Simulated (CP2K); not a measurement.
# Near-edge X-ray absorption of 4-chloropyridine by TDDFT, part 2 of 2

Where do the core excitations of 4-chloropyridine lie (Cl L₂,₃ edge), and which settings decide that?

CP2K 2026.2; core excitations of 4-chloropyridine by linear-response TDDFT with core-valence separation.

So far. Step 2 (Relaxing the start structure): The optimisation converged. Bond lengths (Å): Cl1–C2 1.739, C2–C3 1.395, C2–C7 1.395, C3–C4 1.398, C4–N5 1.345, N5–C6 1.344, C6–C7 1.398, C–H 1.088 to 1.093. Step 4 (GW2X correction, Cl L₂,₃ edge): The lowest line over the strength cut lies at 203.03 eV, against 199.43 eV (PBEh(45%), aug-pc-1).

## Step 5: Another functional, Cl L₂,₃ edge

Level of this step: core excitations by linear-response TDDFT with core-valence separation, all-electron GAPW, PBE, spin-orbit coupling (CP2K).

Changed: functional from PBEh(45%) to PBE.

Input file run.inp:

```
&GLOBAL
  PROJECT mol
  RUN_TYPE ENERGY
  PRINT_LEVEL LOW
  PREFERRED_DIAG_LIBRARY SCALAPACK
&END GLOBAL
&FORCE_EVAL
  &DFT
    BASIS_SET_FILE_NAME EMSL_BASIS_SETS
    POTENTIAL_FILE_NAME POTENTIAL
    AUTO_BASIS RI_XAS MEDIUM
    CHARGE 0
    &MGRID
      CUTOFF 300
      REL_CUTOFF 50
      NGRIDS 5
    &END MGRID
    &QS
      METHOD GAPW
    &END QS
    &POISSON
      PERIODIC NONE
      PSOLVER WAVELET
    &END POISSON
    &SCF
      SCF_GUESS ATOMIC
      EPS_SCF 1.0E-07
      MAX_SCF 60
    &END SCF
    &RELATIVISTIC
      METHOD ZORA
      ZORA_TYPE MP
      TRANSFORMATION ATOM
    &END RELATIVISTIC
    &XC
      &XC_FUNCTIONAL
        &PBE
        &END PBE
      &END XC_FUNCTIONAL
    &END XC
    &XAS_TDP
      &DONOR_STATES
        DEFINE_EXCITED BY_INDEX
        ATOM_LIST 1
        STATE_TYPES 2p
        N_SEARCH 11
        LOCALIZE
      &END DONOR_STATES
      TAMM_DANCOFF T
      N_EXCITED 16
      EXCITATIONS RCS_SINGLET
      EXCITATIONS RCS_TRIPLET
      SOC
      GRID Cl 150 200
      &KERNEL
        RI_REGION 3
        &XC_FUNCTIONAL
          &PBE
          &END PBE
        &END XC_FUNCTIONAL
      &END KERNEL
    &END XAS_TDP
    &LOCALIZE
    &END LOCALIZE
  &END DFT
  &SUBSYS
    &CELL
      ABC 13 13 13
      PERIODIC NONE
    &END CELL
    &TOPOLOGY
      &CENTER_COORDINATES
      &END CENTER_COORDINATES
    &END TOPOLOGY
    &COORD
      Cl   -1.690351    2.310871    0.116398
      C    -0.664862    0.908531    0.043865
      C    -1.223631   -0.365643   -0.060679
      C    -0.348593   -1.455136   -0.110360
      N     0.991568   -1.355050   -0.065348
      C     1.496350   -0.112979    0.033537
      C     0.722427    1.050140    0.092061
      H    -2.301947   -0.506886   -0.100941
      H    -0.753016   -2.467084   -0.190082
      H     2.585793   -0.038089    0.069657
      H     1.186263    2.031325    0.171892
    &END COORD
    &KIND Cl
      BASIS_SET aug-pc-1
      POTENTIAL ALL
    &END KIND
    &KIND C
      BASIS_SET aug-pc-1
      POTENTIAL ALL
    &END KIND
    &KIND N
      BASIS_SET aug-pc-1
      POTENTIAL ALL
    &END KIND
    &KIND H
      BASIS_SET aug-pc-1
      POTENTIAL ALL
    &END KIND
  &END SUBSYS
&END FORCE_EVAL
```

On the command line:

```bash
$ OMP_NUM_THREADS=2 cp2k.psmp -i run.inp -o run.out
```

Numbers of over 12 decimals in the logs are rounded to 6 here.

What it wrote:

```text
 [... SCF ...]
 Total energy:                                              -709.535759
 [...]
  # Start of calculations for donor state of type 2p for atom   1 of kind Cl
    The following localized MO(s) have been associated with the donor state(s)
    based on the overlap with the components of a minimal STO basis:
                                             Spin   MO index     overlap(sum)
                                                1          9          1.45250
[...]
1        11      1.001
    Calculations done:
    First singlet XAS excitation energy (eV):                188.940477
    First triplet XAS excitation energy (eV):                188.927657
    First SOC XAS excitation energy (eV):                    188.406741
  !===========================================================================!
  !     End of TDDFPT driven X-rays absorption spectroscopy calculations      !
  !===========================================================================!
 ENERGY| Total FORCE_EVAL ( QS ) energy [hartree]           -709.535759
```

Elapsed: 52 s, on 2 threads of Arm Neoverse V1, shared host; peak memory 1.2 GiB; 82 s of CPU time.

The lowest line over the strength cut lies at 189.72 eV, against 199.43 eV (PBEh(45%), aug-pc-1).

## Step 6: Another basis, Cl L₂,₃ edge

Changed: basis from aug-pc-1 to pc-1.

Input file run.inp:

```
&GLOBAL
  PROJECT mol
  RUN_TYPE ENERGY
  PRINT_LEVEL LOW
  PREFERRED_DIAG_LIBRARY SCALAPACK
&END GLOBAL
&FORCE_EVAL
  &DFT
    BASIS_SET_FILE_NAME EMSL_BASIS_SETS
    POTENTIAL_FILE_NAME POTENTIAL
    AUTO_BASIS RI_XAS MEDIUM
    CHARGE 0
    &MGRID
      CUTOFF 300
      REL_CUTOFF 50
      NGRIDS 5
    &END MGRID
    &QS
      METHOD GAPW
    &END QS
    &POISSON
      PERIODIC NONE
      PSOLVER WAVELET
    &END POISSON
    &SCF
      SCF_GUESS ATOMIC
      EPS_SCF 1.0E-07
      MAX_SCF 60
    &END SCF
    &RELATIVISTIC
      METHOD ZORA
      ZORA_TYPE MP
      TRANSFORMATION ATOM
    &END RELATIVISTIC
    &XC
      &XC_FUNCTIONAL
        &HYB_GGA_XC_PBEH
          _BETA 0.45
        &END HYB_GGA_XC_PBEH
      &END XC_FUNCTIONAL
      &HF
        FRACTION 0.45
        &MEMORY
          MAX_MEMORY 4800
        &END MEMORY
      &END HF
    &END XC
    &XAS_TDP
      &DONOR_STATES
        DEFINE_EXCITED BY_INDEX
        ATOM_LIST 1
        STATE_TYPES 2p
        N_SEARCH 11
        LOCALIZE
      &END DONOR_STATES
      TAMM_DANCOFF T
      N_EXCITED 16
      EXCITATIONS RCS_SINGLET
      EXCITATIONS RCS_TRIPLET
      SOC
      GRID Cl 150 200
      &KERNEL
        RI_REGION 3
        &XC_FUNCTIONAL
          &HYB_GGA_XC_PBEH
            _BETA 0.45
          &END HYB_GGA_XC_PBEH
        &END XC_FUNCTIONAL
        &EXACT_EXCHANGE
          FRACTION 0.45
        &END EXACT_EXCHANGE
      &END KERNEL
    &END XAS_TDP
    &LOCALIZE
    &END LOCALIZE
  &END DFT
  &SUBSYS
    &CELL
      ABC 13 13 13
      PERIODIC NONE
    &END CELL
    &TOPOLOGY
      &CENTER_COORDINATES
      &END CENTER_COORDINATES
    &END TOPOLOGY
    &COORD
      Cl   -1.690351    2.310871    0.116398
      C    -0.664862    0.908531    0.043865
      C    -1.223631   -0.365643   -0.060679
      C    -0.348593   -1.455136   -0.110360
      N     0.991568   -1.355050   -0.065348
      C     1.496350   -0.112979    0.033537
      C     0.722427    1.050140    0.092061
      H    -2.301947   -0.506886   -0.100941
      H    -0.753016   -2.467084   -0.190082
      H     2.585793   -0.038089    0.069657
      H     1.186263    2.031325    0.171892
    &END COORD
    &KIND Cl
      BASIS_SET pc-1
      POTENTIAL ALL
    &END KIND
    &KIND C
      BASIS_SET pc-1
      POTENTIAL ALL
    &END KIND
    &KIND N
      BASIS_SET pc-1
      POTENTIAL ALL
    &END KIND
    &KIND H
      BASIS_SET pc-1
      POTENTIAL ALL
    &END KIND
  &END SUBSYS
&END FORCE_EVAL
```

What it wrote:

```text
 [... SCF ...]
 Total energy:                                              -709.596625
 [...]
  # Start of calculations for donor state of type 2p for atom   1 of kind Cl
    The following localized MO(s) have been associated with the donor state(s)
    based on the overlap with the components of a minimal STO basis:
                                             Spin   MO index     overlap(sum)
                                                1          9          1.44491
[...]
1        11      1.000
    Calculations done:
    First singlet XAS excitation energy (eV):                200.085397
    First triplet XAS excitation energy (eV):                199.828187
    First SOC XAS excitation energy (eV):                    199.307345
  !===========================================================================!
  !     End of TDDFPT driven X-rays absorption spectroscopy calculations      !
  !===========================================================================!
 ENERGY| Total FORCE_EVAL ( QS ) energy [hartree]           -709.596625
```

It took 48 s on 2 threads; peak memory 1.3 GiB; 76 s of CPU time.

The lowest line over the strength cut lies at 199.47 eV, against 199.43 eV (PBEh(45%), aug-pc-1).

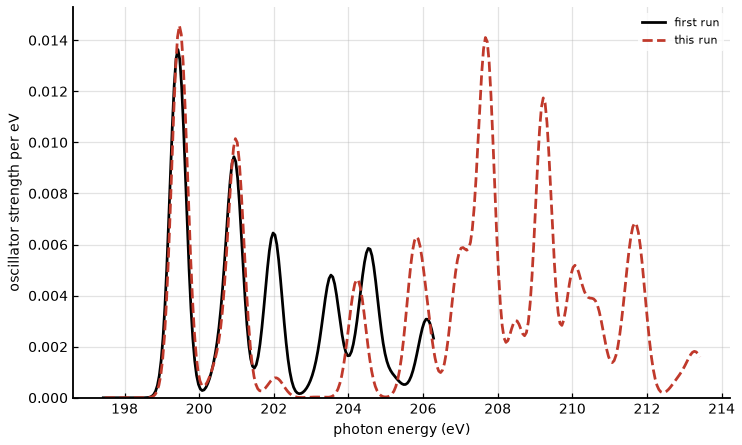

This run beside the first.

## Step 7: A changed run, Cl L₂,₃ edge

In this try the input is made faulty on purpose, to show what that does.

Input file run.inp:

```
&GLOBAL
  PROJECT mol
  RUN_TYPE ENERGY
  PRINT_LEVEL LOW
  PREFERRED_DIAG_LIBRARY SCALAPACK
&END GLOBAL
&FORCE_EVAL
  &DFT
    BASIS_SET_FILE_NAME EMSL_BASIS_SETS
    POTENTIAL_FILE_NAME POTENTIAL
    AUTO_BASIS RI_XAS MEDIUM
    CHARGE 0
    &MGRID
      CUTOFF 300
      REL_CUTOFF 50
      NGRIDS 5
    &END MGRID
    &QS
      METHOD GAPW
    &END QS
    &POISSON
      PERIODIC NONE
      PSOLVER WAVELET
    &END POISSON
    &SCF
      SCF_GUESS RESTART
      EPS_SCF 1.0E-07
      MAX_SCF 60
    &END SCF
    &RELATIVISTIC
      METHOD ZORA
      ZORA_TYPE MP
      TRANSFORMATION ATOM
    &END RELATIVISTIC
    &XC
      &XC_FUNCTIONAL
        &HYB_GGA_XC_PBEH
          _BETA 0.45
        &END HYB_GGA_XC_PBEH
      &END XC_FUNCTIONAL
      &HF
        FRACTION 0.45
        &MEMORY
          MAX_MEMORY 4800
        &END MEMORY
      &END HF
    &END XC
    &XAS_TDP
      &DONOR_STATES
        DEFINE_EXCITED BY_INDEX
        ATOM_LIST 1
        STATE_TYPES 2p
        N_SEARCH 11
        LOCALIZE
      &END DONOR_STATES
      TAMM_DANCOFF T
      N_EXCITED 16
      EXCITATIONS RCS_SINGLET
      EXCITATIONS RCS_TRIPLET
      SOC
      GRID Cl 150 200
      &KERNEL
        RI_REGION 3
        &XC_FUNCTIONAL
          &HYB_GGA_XC_PBEH
            _BETA 0.45
          &END HYB_GGA_XC_PBEH
        &END XC_FUNCTIONAL
      &END KERNEL
    &END XAS_TDP
    &LOCALIZE
    &END LOCALIZE
  &END DFT
  &SUBSYS
    &CELL
      ABC 13 13 13
      PERIODIC NONE
    &END CELL
    &TOPOLOGY
      &CENTER_COORDINATES
      &END CENTER_COORDINATES
    &END TOPOLOGY
    &COORD
      Cl   -1.690351    2.310871    0.116398
      C    -0.664862    0.908531    0.043865
      C    -1.223631   -0.365643   -0.060679
      C    -0.348593   -1.455136   -0.110360
      N     0.991568   -1.355050   -0.065348
      C     1.496350   -0.112979    0.033537
      C     0.722427    1.050140    0.092061
      H    -2.301947   -0.506886   -0.100941
      H    -0.753016   -2.467084   -0.190082
      H     2.585793   -0.038089    0.069657
      H     1.186263    2.031325    0.171892
    &END COORD
    &KIND Cl
      BASIS_SET aug-pc-1
      POTENTIAL ALL
    &END KIND
    &KIND C
      BASIS_SET aug-pc-1
      POTENTIAL ALL
    &END KIND
    &KIND N
      BASIS_SET aug-pc-1
      POTENTIAL ALL
    &END KIND
    &KIND H
      BASIS_SET aug-pc-1
      POTENTIAL ALL
    &END KIND
  &END SUBSYS
&END FORCE_EVAL
```

What it wrote:

```text
 [... SCF ...]
 Total energy:                                              -709.616861
 [...]
  # Start of calculations for donor state of type 2p for atom   1 of kind Cl
    The following localized MO(s) have been associated with the donor state(s)
    based on the overlap with the components of a minimal STO basis:
                                             Spin   MO index     overlap(sum)
                                                1          9          1.44564
[...]
1        11      1.001
    Calculations done:
    First singlet XAS excitation energy (eV):                203.636183
    First triplet XAS excitation energy (eV):                203.627549
    First SOC XAS excitation energy (eV):                    203.102271
  !===========================================================================!
  !     End of TDDFPT driven X-rays absorption spectroscopy calculations      !
  !===========================================================================!
 ENERGY| Total FORCE_EVAL ( QS ) energy [hartree]           -709.616861
```

Elapsed: 29 s, on 2 threads; peak memory 2.1 GiB; 50 s of CPU time.

The input has a fault: exact exchange is left out of the kernel though the ground state has it. The lowest line over the strength cut lies at 204.28 eV, against 199.43 eV (PBEh(45%), aug-pc-1).

Exact exchange in the kernel carries most of the electron–hole attraction. Without it the lines fall back towards bare orbital-energy differences, higher up and mixed.

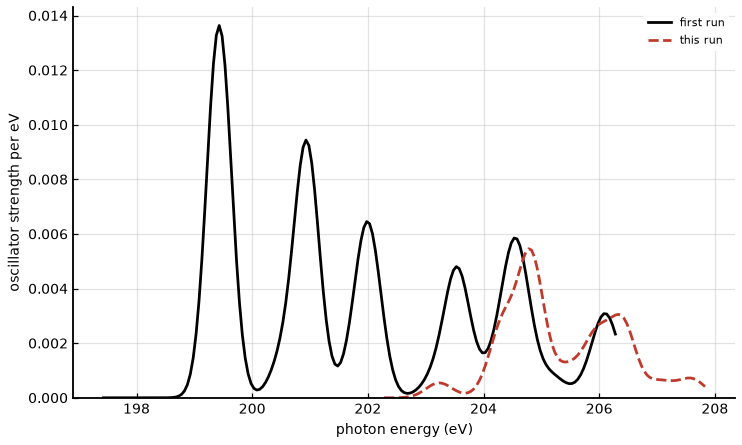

This run beside the first.

## Step 8: The Cl L₂,₃ edge level by level

```csv
level,exact exchange (%),Cl1 (eV)
PBE,0,188.6
PBEh(45%),45,199.4
PBEh(45%) + GW2X,45,203.0
```

First maxima of the broadened partial spectra.

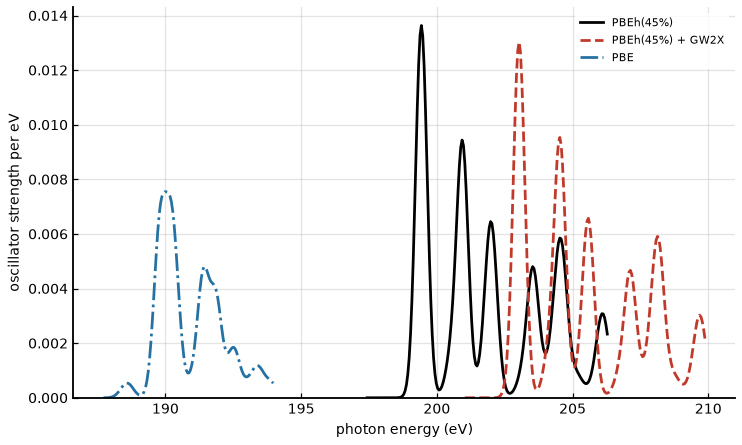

The spectrum at each level.

## Step 9: Outcome

```
Cl L₂,₃ edge, leading lines, PBEh(45%) + GW2X : Cl1 203.03 eV
```

What this shows: Lines are vertical, at one geometry, with no vibrational structure. GW2X ionisation energies and lines can be off by 1 to 2 eV either way, and a good line position may hide errors that cancel. Rydberg lines, and the discretised continuum above threshold, depend on the basis and the box.

[Banner, clock and machine lines of the logs are left out without a mark of their own.]

[Logs are printed without paths, hosts, clocks, repeated set-up lines and the standing remarks that a program may print on its own settings, such as how far it seeks lower states.]

[Hosts, paths, dates, database ids (printed as entryN), source tags and the programs' standing remarks are cut or masked in the printed files.]
